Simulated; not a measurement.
```xyz
5
charge -1, multiplicity 1
O    -0.9229   -0.0784   -0.7628
Si   -0.2220    0.2614    0.7827
F    -0.9994   -0.9270    1.7119
H    -0.7645   -0.9882   -1.0266
H     1.0921   -0.5905    0.5936
```

Work out the structure from the coordinates.

The species is FH2OSi(-). The point group is C1. Coordination: 1 O bent; 1 Si trigonal pyramidal.

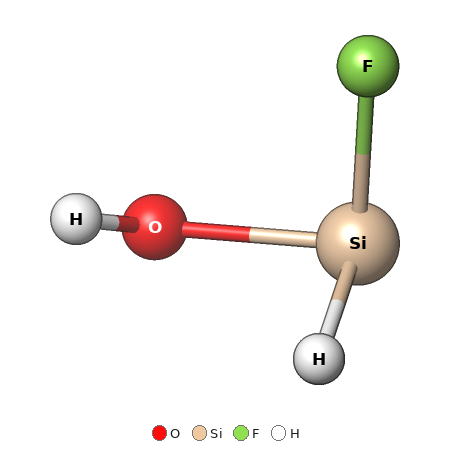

Source: calculation with the program.

Time and hardware: a run of the r2SCAN-D4/def2-TZVPPD calculation behind this (5 atoms in its input) took 2.4 s of wall time on 2 threads of Intel Xeon Platinum 8259CL. The host was shared with other jobs. The program was a development build.
